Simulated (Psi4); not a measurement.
## Run report: NH3 (charge +1), excited-state calculation

NH3, charge +1, multiplicity 2, SMILES [NH3+], computed with TDHF/6-31++G**, UHF (Psi4 1.11).

The run did not end well. The geometry comes from this level: GFN2-xTB.

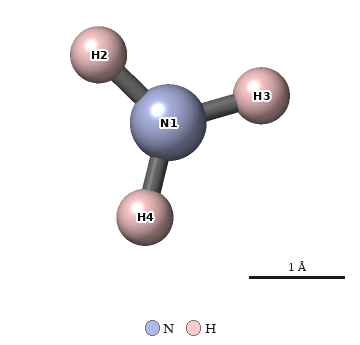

Figure 1. The input geometry (ball-and-stick view, seen on its broad side; atoms are numbered from 1 in the order of the input).

What the run reported:

| quantity | value |
| --- | --- |
| outcome | not converged |
| hardware | 1 thread of INTEL XEON PLATINUM @ 2.10GHz (Emerald Rapids), 24 GiB of memory available, shared host |
| wall time | 1.7 s |
| peak memory | 0.19 GiB |

Settings chosen away from the usual ones: damping_percentage set to 60; d_convergence set to 1e-10; level_shift set to 5.0. The run did not converge: “Could not converge SCF iterations in 60 iterations.” Its last values are not results.

Input (h3n.in):
```
memory 1600 mb

molecule {
  1 2
  N      0.000140    -0.000820    -0.000330
  H      0.510700    -0.238750     0.859300
  H     -0.995460    -0.239520    -0.089810
  H      0.484620     0.479080    -0.769160
  symmetry c1
}

set {
  basis 6-31++G**
  reference uhf
  scf_type df
  tdscf_states 4
  tdscf_tda false
  damping_percentage 60
  d_convergence 1e-10
  level_shift 5.0
  maxiter 60
}

result, w = energy("td-scf", return_wfn=True)
print_variables()
```

Launch command:
```bash
psi4 -n 1 h3n.in h3n.out
```

The program's output:
```
Psi4 1.11 release

   => Loading Basis Set <=

    Name: 6-31++G**
    Role: ORBITAL
    Keyword: BASIS

         ---------------------------------------------------------
                                   SCF
                              UHF Reference
                        1 Threads,   1525 MiB Core
         ---------------------------------------------------------

  ==> Geometry <==

    Molecular point group: c1
    Full point group: C1

    Geometry (in Angstrom), charge = 1, multiplicity = 2:

       Center              X                  Y                   Z               Mass
    ------------   -----------------  -----------------  -----------------  -----------------
         N            0.000033147176    -0.000193555831    -0.000078132629    14.003074004430
         H            0.510593147176    -0.238123555831     0.859551867371     1.007825032230
         H           -0.995566852824    -0.238893555831    -0.089558132629     1.007825032230
         H            0.484513147176     0.479706444169    -0.768908132629     1.007825032230

  Running in c1 symmetry.

  Rotational constants: A =     10.56075  B =     10.55503  C =      5.27896 [cm^-1]
  Rotational constants: A = 316603.36146  B = 316431.81272  C = 158259.12757 [MHz]
  Nuclear repulsion =   11.704920460444230

  Charge       = 1
  Multiplicity = 2
  Electrons    = 9
  Nalpha       = 5
  Nbeta        = 4

  ==> Algorithm <==

  SCF Algorithm Type is DF.
  DIIS enabled.
  MOM disabled.
  Fractional occupation disabled.
  Guess Type is SAD.
  Energy threshold   = 1.00e-06
  Density threshold  = 1.00e-10
  Integral threshold = 1.00e-12

  ==> Primary Basis <==

  Basis Set: 6-31++G**
    Blend: 6-31++G**
    Number of shells: 20
    Number of basis functions: 37
    Number of Cartesian functions: 37
    Spherical Harmonics?: false
    Max angular momentum: 2

   => Loading Basis Set <=

    Name: (6-31++G** AUX)
    Role: JKFIT
    Keyword: DF_BASIS_SCF

  ==> Integral Setup <==

  DFHelper Memory: AOs need 0.003 GiB; user supplied 1.118 GiB.
  SCF_SUBTYPE=INCORE selected. In-core MEM_DF algorithm will be used.
  Using in-core AOs.

  ==> MemDFJK: Density-Fitted J/K Matrices <==

    J tasked:                   Yes
    K tasked:                   Yes
    wK tasked:                   No
    Memory [MiB]:              1144
    Algorithm:                 Core
    Schwarz Cutoff:           1E-12
    Mask sparsity (%):       0.0000
    Fitting Condition:        1E-10

   => Auxiliary Basis Set <=

  Basis Set: (6-31++G** AUX)
    Blend: AUG-CC-PVDZ-JKFIT
    Number of shells: 64
    Number of basis functions: 206
    Number of Cartesian functions: 206
    Spherical Harmonics?: false
    Max angular momentum: 3

  Minimum eigenvalue in the overlap matrix is 1.5076572776E-02.
  Reciprocal condition number of the overlap matrix is 2.0940420085E-03.
    Using symmetric orthogonalization.

  ==> Pre-Iterations <==

  SCF Guess: Superposition of Atomic Densities via on-the-fly atomic UHF (no occupation information).

   -------------------------
    Irrep   Nso     Nmo
   -------------------------
     A         37      37
   -------------------------
    Total      37      37
   -------------------------

  ==> Iterations <==

                           Total Energy        Delta E     RMS |[F,P]|

   @DF-UHF iter SAD:   -55.57182832130070   -5.55718e+01   0.00000e+00
   @DF-UHF iter   1:   -55.85030292385215   -2.78475e-01   5.66221e-03 DIIS/ADIIS
   @DF-UHF iter   2:   -55.88179295220345   -3.14900e-02   1.46832e-03 DIIS/ADIIS/DAMP=60%
   @DF-UHF iter   3:   -55.89895448448488   -1.71615e-02   1.35283e-03 DIIS/ADIIS/DAMP=60%
   @DF-UHF iter   4:   -55.89127180080099    7.68268e-03   9.52627e-04 DIIS/ADIIS/DAMP=60%
   @DF-UHF iter   5:   -55.88815883309920    3.11297e-03   7.11203e-04 DIIS/ADIIS/DAMP=60%
   @DF-UHF iter   6:   -55.88499518565051    3.16365e-03   6.23475e-04 DIIS/ADIIS/DAMP=60%
   @DF-UHF iter   7:   -55.88578225603899   -7.87070e-04   6.15123e-04 DIIS/ADIIS/DAMP=60%
   @DF-UHF iter   8:   -55.88539192565983    3.90330e-04   4.81114e-04 DIIS/ADIIS/DAMP=60%
   @DF-UHF iter   9:   -55.88364689125986    1.74503e-03   4.77207e-04 DIIS/ADIIS/DAMP=60%
[... 41 lines of further cycles ...]
   @DF-UHF iter  51:   -55.88390454507046   -2.21703e-05   5.90671e-04 DIIS/ADIIS/DAMP=60%
   @DF-UHF iter  52:   -55.88388730052974    1.72445e-05   5.09937e-04 DIIS/ADIIS/DAMP=60%
   @DF-UHF iter  53:   -55.88384739154750    3.99090e-05   5.83786e-04 DIIS/ADIIS/DAMP=60%
   @DF-UHF iter  54:   -55.88386234118195   -1.49496e-05   6.22851e-04 DIIS/ADIIS/DAMP=60%
   @DF-UHF iter  55:   -55.88381895024017    4.33909e-05   4.56630e-04 DIIS/ADIIS/DAMP=60%
   @DF-UHF iter  56:   -55.88361422357756    2.04727e-04   5.16332e-04 DIIS/ADIIS/DAMP=60%
   @DF-UHF iter  57:   -55.88348754175420    1.26682e-04   5.84466e-04 DIIS/ADIIS/DAMP=60%
   @DF-UHF iter  58:   -55.88332725325645    1.60288e-04   6.39489e-04 DIIS/ADIIS/DAMP=60%
   @DF-UHF iter  59:   -55.88328550991658    4.17433e-05   7.88537e-04 DIIS/ADIIS/DAMP=60%
   @DF-UHF iter  60:   -55.88330955041675   -2.40405e-05   6.41645e-04 DIIS/ADIIS/DAMP=60%

PsiException: Could not converge SCF iterations in 60 iterations.

  Failed to converge.

psi4.driver.p4util.exceptions.SCFConvergenceError: Could not converge SCF iterations in 60 iterations.

Printing out the relevant lines from the Psithon --> Python processed input file:
    core.set_global_option("TDSCF_TDA", "false")
    core.set_global_option("DAMPING_PERCENTAGE", 60)
    core.set_global_option("D_CONVERGENCE", 1e-10)
    core.set_global_option("LEVEL_SHIFT", 5.0)
    core.set_global_option("MAXITER", 60)
--> result, w = energy("td-scf", return_wfn=True)
    print_variables()

!------------------------------------------------------!
!                                                      !
!  Could not converge SCF iterations in 60 iterations. !
!                                                      !
!------------------------------------------------------!

    Psi4 run time: 0:00:00.81
```
